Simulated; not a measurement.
# Cd (P6_3/mmc): converging λ and the resistivity, part 2 of 6

Each step names its level of theory.

So far. Step 2 (Relaxing tightly for phonons): The largest force is now zero by symmetry and the largest stress component 0.0066 GPa, small enough for phonons.

**3. Resistivity: k mesh 12×12×5 (continued)**

Level of this step: DFT PBE, scalar-relativistic, plane waves, PAW.

Some points of the scattering mesh along the symmetry lines, up to three branches each (those of largest λ), at most 39 rows; the frequencies are those of the scattering step, which can differ from the solved and plainly interpolated ones; single rows converge slowly. Mode couplings:

| q1 | q2 | q3 | branch | ħω (meV) | λ_q | half width (meV) |
| --- | --- | --- | --- | --- | --- | --- |
| 0.3333 | 0 | 0 | 1 | 1.95 | 0.639 | 0.00179 |
| 0.3333 | 0 | 0 | 2 | 6.49 | 0.259 | 0.00807 |
| 0.3333 | 0 | 0 | 6 | 15.73 | 0.0319 | 0.00584 |
| 0.3333 | 0.3333 | 0 | 1 | 2.77 | 0.653 | 0.0037 |
| 0.3333 | 0.3333 | 0 | 2 | 2.77 | 0.653 | 0.0037 |
| 0.3333 | 0.3333 | 0 | 4 | 14.52 | 0.0835 | 0.013 |
| 0 | 0 | 0.125 | 1 | 0.73 | 0.681 | 2.70e-4 |
| 0 | 0 | 0.125 | 2 | 0.73 | 0.681 | 2.70e-4 |
| 0 | 0 | 0.125 | 3 | 1.81 | 0.563 | 0.00136 |
| 0.0833 | 0 | 0.5 | 3 | 5.35 | 0.0673 | 0.00142 |
| 0.0833 | 0 | 0.5 | 5 | 6.44 | 0.182 | 0.00559 |
| 0.0833 | 0 | 0.5 | 6 | 6.44 | 0.182 | 0.00559 |
| 0.4167 | 0 | 0.5 | 1 | 4.12 | 0.261 | 0.00328 |
| 0.4167 | 0 | 0.5 | 2 | 4.12 | 0.261 | 0.00328 |
| 0.4167 | 0 | 0.5 | 5 | 17.17 | 0.0172 | 0.00375 |
| 0.25 | 0.25 | 0.5 | 1 | 3.62 | 0.239 | 0.00232 |
| 0.25 | 0.25 | 0.5 | 2 | 3.62 | 0.239 | 0.00232 |
| 0.25 | 0.25 | 0.5 | 3 | 11.38 | 0.0283 | 0.00271 |
| 0.5 | 0 | 0.375 | 1 | 3.68 | 0.307 | 0.00308 |
| 0.5 | 0 | 0.375 | 2 | 3.98 | 0.397 | 0.00465 |
| 0.5 | 0 | 0.375 | 6 | 17.85 | 0.021 | 0.00496 |
| 0.3333 | 0.3333 | 0.5 | 1 | 2.77 | 0.373 | 0.00211 |
| 0.3333 | 0.3333 | 0.5 | 2 | 2.77 | 0.373 | 0.00211 |
| 0.3333 | 0.3333 | 0.5 | 5 | 14.52 | 0.0477 | 0.00743 |
| 0.3333 | 0.3333 | 0 | 1 | 2.77 | 0.653 | 0.0037 |
| 0.3333 | 0.3333 | 0 | 2 | 2.77 | 0.653 | 0.0037 |
| 0.3333 | 0.3333 | 0 | 4 | 14.52 | 0.0835 | 0.013 |

Largest shares of lambda; single rows converge slowly. Strongest modes:

```csv
q1,q2,q3,star,branch,ħω (meV),λ_q,half width (meV)
0,0.08333,0,6,1,0.5757,4.156,0.001019
0.08333,0.08333,0,6,1,0.9409,3.696,0.002422
0.08333,0.1667,0,12,1,1.304,1.59,0.002
0.08333,0.1667,0.125,24,1,2.019,0.7378,0.002225
0.25,0.3333,0.125,24,1,2.439,0.7355,0.003237
0,0.1667,0,6,1,1.068,2.768,0.002336
0.1667,0.25,0.125,24,1,2.073,0.6408,0.002038
0.25,0.3333,0.25,24,1,2.595,0.6407,0.003193
```

300 K. Cumulative share of the conductivity against mean free path:

```
mean free path (nm)  along x  along z
               3.98  0.00360  0.00644
               4.47   0.0112   0.0152
               5.01   0.0183   0.0193
               5.62   0.0335   0.0270
               6.31    0.143    0.271
               7.08    0.198    0.651
               7.94    0.236    0.667
               8.91    0.303    0.681
                 10    0.466    0.701
               11.2    0.633    0.785
               12.6    0.799    0.905
```

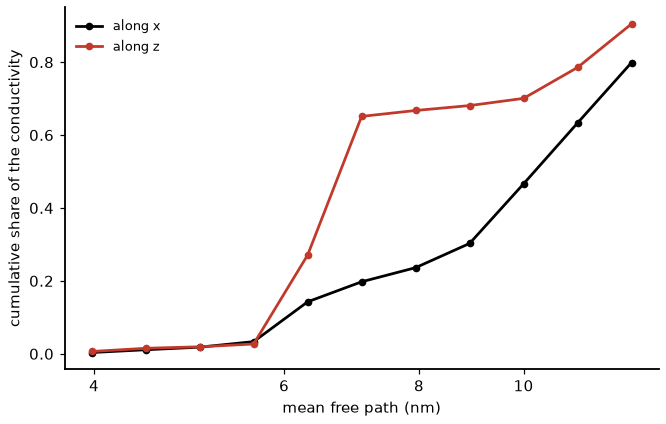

Cumulative share of the conductivity against mean free path.

Resistivity by mesh:

```
   mesh  T (K)  mean rho (μΩ cm)
12x12x8     20            0.6243
12x12x8    300             15.41
12x12x8    800             42.39
  6x6x4     20            0.7411
  6x6x4    300             20.72
  6x6x4    800             53.31
```

Harmonic mean-square displacement, third of the trace. U eq, by row:

```
T (K)  Cd1 U_eq (Å²)  Cd2 U_eq (Å²)
    0        0.00304        0.00304
  100        0.01461        0.01461
  300        0.04289        0.04289
  600         0.0856         0.0856
```

No LO-TO term; unit eigenvectors of the mass-weighted matrix. Modes at Γ:

```
mode  frequency (cm⁻¹)  symmetry
   1               0.0   unnamed
   2               0.0   unnamed
   3               0.0   unnamed
   4              30.2       E2g
   5              30.2       E2g
   6              74.8       B1g
```

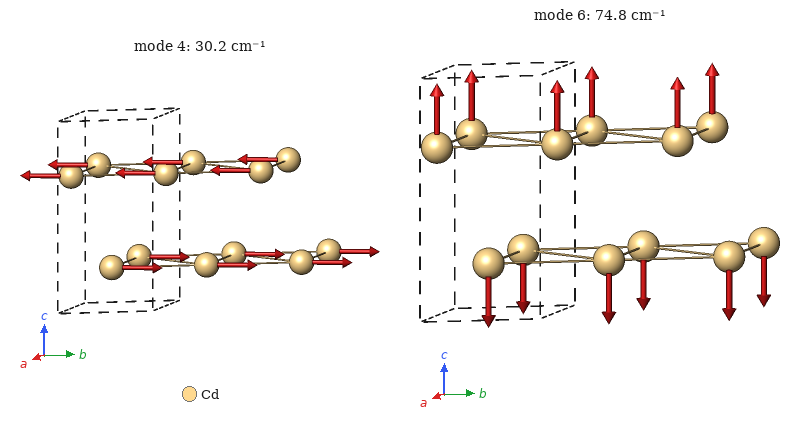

Displacement patterns of modes 4 and 6 at Γ; arrows are exaggerated. 2×3×1 cells are drawn.

By its own test the run is not converged in the mesh. λ = 0.893 and 15.4 μΩ cm at 300 K. The run's own test puts 44 % between its two finest meshes on the component of the resistivity at 300 K that moves most, so it is not converged. By the run's own test λ moves by 17 % between its two finest scattering meshes.

**4. Resistivity: k mesh 6×6×3**

The k mesh carries the ground state and the response; it alone departs from the middle rung (q 3×3×1, k 9×9×4, scattering 12×12×8, Methfessel–Paxton 0.2 eV or Gaussian 0.15 eV for a magnet, default cutoff).

The input, input.yaml:

```yaml
crystal:
  lattice:
    - [2.9981072277, 0.0, 0.0]
    - [-1.4990536139, 2.5964370224, 0.0]
    - [0.0, 0.0, 5.9328212044]
  atoms:
    - { symbol: Cd, position: [0.3333333333, 0.6666666667, 0.25] }
    - { symbol: Cd, position: [0.6666666667, 0.3333333333, 0.75] }
kpoints:
  mp_grid: { grid: [6, 6, 3] }
hamiltonian:
  xc: pbe
scf:
  occupations: { method: methfessel_paxton, width: 0.2 }
output:
  eigenvalues: true
phonons:
  method: dfpt
  qmesh: [3, 3, 1]
  temperatures: { t_max: 1000, t_step: 50 }
  qpath:
    path:
      - [[0.0, 0.0, 0.0], [0.5, 0.0, 0.0], [0.33333333, 0.33333333, 0.0], [0.0, 0.0, 0.0], [0.0, 0.0, 0.5], [0.5, 0.0, 0.5], [0.33333333, 0.33333333, 0.5], [0.0, 0.0, 0.5]]
      - [[0.5, 0.0, 0.5], [0.5, 0.0, 0.0]]
      - [[0.33333333, 0.33333333, 0.5], [0.33333333, 0.33333333, 0.0]]
    npoints: 10
  electrical_resistivity:
    mesh: [12, 12, 8]
    temperatures: [20.0, 50.0, 80.0, 100.0, 150.0, 200.0, 273.0, 300.0, 400.0, 500.0, 600.0, 800.0]
  superconductivity: { mesh: [12, 12, 8], eliashberg_equations: false }
```

Started as:

```bash
$ dft run input.yaml --threads 4 --pin off --max-ram 10240MiB --backend cpu --events-out ev --progress --plain --runs-dir out
```

Numbers of over 12 decimals in the logs are rounded to 6 here.

The log of the run:

```text
[the first part of the log is left out]
  E_local      = -6131.717565  (includes V_loc(G=0)·N_el)
  E_nonlocal   = 64.068774
  E_hartree    = 2872.590239
  E_xc         = -354.042567
  E_vxc        = -444.045558  (∫ρ·V_xc dr)
  E_paw        = -8164.113349  (= ΣΔE_a)
  E_vpaw       = -1076.653644  (= ΣTr[D̂ρ^β])
  E_aug_tail   = 0.000027  (compensation charges beyond the density's cutoff)
  E_ewald      = -5804.897667
  E_smearing   = -0.007190  (= −TS)
  E_closure    = 0.000000  (closes the sum)
  Σ components = -16508.896756   (vs F -16508.896756, Δ=0.00e0)
--- Band table (eV; the first three rows and the last of 14) ---
  k-point 0: bands = ["-89.5424", "-89.5419", "-50.5888", "-50.5781", "-50.5720", "-50.5720", "-50.5710", "-50.5710", "3.7772", "3.9503", "4.3291", "4.3291", "4.3627", "4.3627", "4.8807", "4.8807", "5.0485", "5.0485", "5.0907", "9.9340", "10.6063", "22.3117", "26.5775", "27.3560"]
  k-point 1: bands = ["-89.5423", "-89.5421", "-50.5862", "-50.5808", "-50.5718", "-50.5718", "-50.5713", "-50.5713", "3.8204", "3.9072", "4.3319", "4.3319", "4.3492", "4.3492", "4.9284", "4.9284", "5.0118", "5.0118", "5.6780", "7.4164", "14.0979", "18.6473", "27.4338", "27.8978"]
  k-point 2: bands = ["-89.5415", "-89.5410", "-50.5870", "-50.5840", "-50.5830", "-50.5775", "-50.5752", "-50.5740", "3.9533", "4.1086", "4.2600", "4.3669", "4.5604", "4.5881", "4.6642", "4.8046", "4.8143", "5.0395", "5.7370", "10.3807", "11.5644", "22.5994", "23.1644", "25.4551"]
  k-point 13: bands = ["-89.5381", "-89.5381", "-50.6059", "-50.6056", "-50.6056", "-50.6049", "-50.5777", "-50.5777", "4.2759", "4.2865", "4.2865", "4.4485", "4.5200", "4.5200", "4.6012", "4.6501", "4.9817", "4.9817", "14.2234", "14.2234", "14.7152", "15.7435", "15.7435", "16.1991"]
--- Phonons (Γ-DFPT): 2 representative perturbations + reference (Σ response iterations 10) ---
  ASR residual: 7.454e-6 → 0.000e0 eV/Å²; symmetrization residual: 2.454e-10 eV/Å²
  ASR residual per site (eV/Å²): 7.45e-6 7.45e-6
  Γ frequencies (cm⁻¹): -4.81 -4.81 0.00 0.00 0.00 95.58
--- Phonons (arbitrary-q DFPT): 3 irreducible q on the 3×3×1 mesh ---
  q = [0.0000, 0.0000, 0.0000] (star 1, of the zone-centre solve; hermiticity 1.29e-10, symmetrization 6.56e-11): -4.81 -4.81 -0.00 0.00 0.00 95.58
  q = [0.0000, 0.3333, 0.0000] (star 6, 3 solved perturbations on 42 of 108 k-point pairs; hermiticity 5.57e-8, symmetrization 1.18e-9): -42.53 -28.55 59.46 61.95 112.52 122.98
  q = [0.3333, 0.3333, 0.0000] (star 2, 2 solved perturbations in 62 linear systems a pass and spin channel, the states on 42 of 108 k-point pairs; hermiticity 1.68e-8, symmetrization 8.38e-9): 32.12 32.12 100.10 102.43 102.43 115.30
  sum rule: each row above includes the acoustic sum rule's correction from the zone centre's row sums; it moved no ω² by more than (0.13 cm⁻¹)²
  mesh force constants: q→R imaginary residual 2.30e-16; ASR residual 7.454e-6 → 0.000e0 eV/Å²; symmetrization residual 4.441e-15 eV/Å²
  interpolated dispersion: 93 rows × 6 modes
  density of states and harmonic sums: on the 24×24×11 q-mesh, interpolated from the force constants of a 3×3×1 supercell (no non-analytic term)
  largest difference from the sums on the solved wave vectors: F 1.59e-1 eV, S 2.04e-4 and C_V 4.61e-5 eV/K
  zero-point energy: 0.022700 eV/cell   skipped modes (ω ≤ 0): 494, of them read as no rigid motion or as one in doubt: 491 (1.359e0 modes/cell left out, lowest -54.56 cm⁻¹)   left out of the sums: 2.27e-1 of the cell's modes: C_V's classical limit lies that fraction below 3 k_B per atom; for a crystal, a wire or a layer, F and S can be off by more, and a phonons.interpolated_qmesh denser along its periods is the remedy for the sampling
Error: electrical resistivity: the mode of lowest frequency at the wavevector [0.0000, -0.5000, 0.0000] is imaginary, -54.56 cm⁻¹ (written negative): the force constants describe an unstable lattice; relax the structure, enlarge phonons.supercell (under dfpt, kpoints.mp_grid), or, with a block electrical_resistivity or superconductivity, name a file of force constants under which the crystal is stable (phonons.electron_phonon_force_constants)
The harmonic force constants that this run solved are whole in <dir>
```

The job ended after 7.7 s (4 threads of Intel Xeon 6975P-C (Granite Rapids), shared host; peak memory 0.58 GiB).

The run ended with an error.

The program's message: “electrical resistivity: the mode of lowest frequency at the wavevector [0.0000, -0.5000, 0.0000] is imaginary, -54.56 cm⁻¹ (written negative): the force constants describe an unstable lattice; relax t …”

The run stops because a mode is imaginary on the scattering mesh, where no scattering rate is defined; denser k meshes, other smearings and, between solved wavevectors, finer q meshes show whether the instability is real.

**5. Coupling and resistivity: scattering mesh 24×24×8**

Changes to input.yaml since step 4:

```diff
@@ -9,3 +9,3 @@
 kpoints:
-  mp_grid: { grid: [6, 6, 3] }
+  mp_grid: { grid: [9, 9, 4] }
 hamiltonian:
@@ -27,4 +27,4 @@
   electrical_resistivity:
-    mesh: [12, 12, 8]
+    mesh: [24, 24, 8]
     temperatures: [20.0, 50.0, 80.0, 100.0, 150.0, 200.0, 273.0, 300.0, 400.0, 500.0, 600.0, 800.0]
-  superconductivity: { mesh: [12, 12, 8], eliashberg_equations: false }
+  superconductivity: { mesh: [24, 24, 8], eliashberg_equations: false }
```

The log of the run:

```text
[the first part of the log is left out]
  E_local      = -6131.640067  (includes V_loc(G=0)·N_el)
  E_nonlocal   = 64.047832
  E_hartree    = 2872.554646
  E_xc         = -354.035094
  E_vxc        = -444.036784  (∫ρ·V_xc dr)
  E_paw        = -8164.053041  (= ΣΔE_a)
  E_vpaw       = -1076.537919  (= ΣTr[D̂ρ^β])
  E_aug_tail   = 0.000027  (compensation charges beyond the density's cutoff)
  E_ewald      = -5804.897667
  E_smearing   = -0.000021  (= −TS)
  E_closure    = -0.000000  (closes the sum)
  Σ components = -16508.900241   (vs F -16508.900241, Δ=0.00e0)
--- Band table (eV; the first three rows and the last of 36) ---
  k-point 0: bands = ["-89.5434", "-89.5429", "-50.5960", "-50.5853", "-50.5693", "-50.5693", "-50.5683", "-50.5683", "3.7789", "3.9514", "4.3370", "4.3370", "4.3706", "4.3706", "4.8773", "4.8773", "5.0452", "5.0452", "5.0890", "9.9345", "10.6018", "22.3091", "26.5821", "27.3631"]
  k-point 1: bands = ["-89.5434", "-89.5430", "-50.5944", "-50.5869", "-50.5691", "-50.5691", "-50.5684", "-50.5684", "3.8042", "3.9264", "4.3380", "4.3380", "4.3623", "4.3623", "4.9059", "4.9059", "5.0242", "5.0242", "5.4195", "8.0196", "13.0662", "19.8286", "27.3953", "28.0665"]
  k-point 2: bands = ["-89.5432", "-89.5432", "-50.5907", "-50.5907", "-50.5688", "-50.5688", "-50.5688", "-50.5688", "3.8653", "3.8653", "4.3465", "4.3465", "4.3465", "4.3465", "4.9687", "4.9687", "4.9687", "4.9687", "6.4050", "6.4050", "16.3014", "16.3014", "27.6172", "27.6172"]
  k-point 35: bands = ["-89.5391", "-89.5391", "-50.6030", "-50.6030", "-50.6027", "-50.6027", "-50.5847", "-50.5847", "4.2575", "4.2575", "4.3782", "4.3782", "4.5361", "4.5361", "4.6112", "4.6112", "4.9985", "4.9985", "14.7237", "14.7237", "14.9939", "14.9939", "15.3792", "15.3792"]
--- Phonons (Γ-DFPT): 2 representative perturbations + reference (Σ response iterations 10) ---
  ASR residual: 6.345e-6 → 0.000e0 eV/Å²; symmetrization residual: 2.448e-10 eV/Å²
  ASR residual per site (eV/Å²): 6.35e-6 6.35e-6
  Γ frequencies (cm⁻¹): 0.00 0.00 0.00 25.63 25.63 83.43
--- Phonons (arbitrary-q DFPT): 3 irreducible q on the 3×3×1 mesh ---
  q = [0.0000, 0.0000, 0.0000] (star 1, of the zone-centre solve; hermiticity 1.69e-10, symmetrization 8.61e-11): -0.00 -0.00 0.00 25.63 25.63 83.43
  q = [0.0000, 0.3333, 0.0000] (star 6, 3 solved perturbations on 135 of 324 k-point pairs; hermiticity 8.74e-8, symmetrization 1.08e-9): 7.99 45.37 60.99 62.60 120.21 126.39
  q = [0.3333, 0.3333, 0.0000] (star 2, 2 solved perturbations in 192 linear systems a pass and spin channel, the states on 135 of 324 k-point pairs; hermiticity 1.39e-8, symmetrization 6.96e-9): 21.20 21.20 112.99 114.57 114.57 119.92
  sum rule: each row above includes the acoustic sum rule's correction from the zone centre's row sums; it moved no ω² by more than (0.12 cm⁻¹)²
  mesh force constants: q→R imaginary residual 1.53e-16; ASR residual 6.345e-6 → 0.000e0 eV/Å²; symmetrization residual 2.665e-15 eV/Å²
  interpolated dispersion: 93 rows × 6 modes
  density of states and harmonic sums: on the 24×24×11 q-mesh, interpolated from the force constants of a 3×3×1 supercell (no non-analytic term)
  largest difference from the sums on the solved wave vectors: F 3.65e-2 eV, S 6.34e-5 and C_V 2.70e-5 eV/K
  zero-point energy: 0.026362 eV/cell   skipped modes (ω ≤ 0): 18, of them read as no rigid motion or as one in doubt: 15 (1.989e-2 modes/cell left out, lowest -5.38 cm⁻¹)   left out of the sums: 3.39e-3 of the cell's modes: C_V's classical limit lies that fraction below 3 k_B per atom; for a crystal, a wire or a layer, F and S can be off by more, and a phonons.interpolated_qmesh denser along its periods is the remedy for the sampling
Error: electrical resistivity: the mode of lowest frequency at the wavevector [0.0000, 0.1667, 0.0000] is imaginary, -5.38 cm⁻¹ (written negative): every mode at the wavevectors of the force constants' own supercell is real, and this one is interpolated between them; take force constants of more repeats (phonons.supercell, under dfpt phonons.qmesh), or, with a block electrical_resistivity or superconductivity, name a file of force constants under which the crystal is stable (phonons.electron_phonon_force_constants)
The harmonic force constants that this run solved are whole in <dir>
```

The job ended after 21 s (4 threads; peak memory 0.72 GiB).

The run ended with an error.

The program's message: “electrical resistivity: the mode of lowest frequency at the wavevector [0.0000, 0.1667, 0.0000] is imaginary, -5.38 cm⁻¹ (written negative): every mode at the wavevectors of the force constants' own s …”

The run stops because a mode is imaginary on the scattering mesh, where no scattering rate is defined; denser k meshes, other smearings and, between solved wavevectors, finer q meshes show whether the instability is real.

**6. Electron–phonon run, another input**

Exact exchange is asked for in the same input.

This step: DFT HSE06, scalar-relativistic, plane waves, PAW.

input.yaml, the sections that differ from step 5:

```yaml
kpoints:
  mp_grid: { grid: [6, 6, 3] }
hamiltonian:
  xc: hse06
scf:
  occupations: { method: methfessel_paxton, width: 0.2 }
  max_iter: 90
phonons:
  method: dfpt
  qmesh: [2, 2, 1]
  temperatures: { t_max: 1000, t_step: 50 }
  qpath:
    path:
      - [[0.0, 0.0, 0.0], [0.5, 0.0, 0.0], [0.33333333, 0.33333333, 0.0], [0.0, 0.0, 0.0], [0.0, 0.0, 0.5], [0.5, 0.0, 0.5], [0.33333333, 0.33333333, 0.5], [0.0, 0.0, 0.5]]
      - [[0.5, 0.0, 0.5], [0.5, 0.0, 0.0]]
      - [[0.33333333, 0.33333333, 0.5], [0.33333333, 0.33333333, 0.0]]
    npoints: 10
  electrical_resistivity:
    mesh: [12, 12, 8]
    temperatures: [20.0, 50.0, 80.0, 100.0, 150.0, 200.0, 273.0, 300.0, 400.0, 500.0, 600.0, 800.0]
  superconductivity: { mesh: [12, 12, 8], eliashberg_equations: false }
  electron_occupations: "off"
# crystal, output: as in step 5
```

The log of the run:

```text
Error: phonons.electrical_resistivity / phonons.superconductivity / phonons.carrier_mobility with hamiltonian.xc: <hybrid> — the change of the exact-exchange operator with a displacement is not formed, and the coupling would lack it; use a semilocal functional, or remove phonons.electrical_resistivity, phonons.superconductivity and phonons.carrier_mobility, as far as the deck holds them
```

Run time: 0.03 s. Hardware: 4 threads; peak memory 0.042 GiB.

The program refused the input before any cycle.

The program's message: “Error: phonons.electrical_resistivity / phonons.superconductivity / phonons.carrier_mobility with hamiltonian.xc: <hybrid> — the change of the exact-exchange operator with a displacement is not formed …”

The change that led to it: xc = "hse06".

The input has a hybrid functional; the first mend is to keep a semilocal functional here, or ask for couplings at a supercell's wavevectors.

[end of part 2 of 6]

[Logs are printed without paths, hosts, clocks, repeated set-up lines and the standing remarks that a program may print on its own settings, such as how far it seeks lower states.]

[Hosts, paths, dates, database ids (printed as entryN), source tags and the programs' standing remarks are cut or masked in the printed files.]
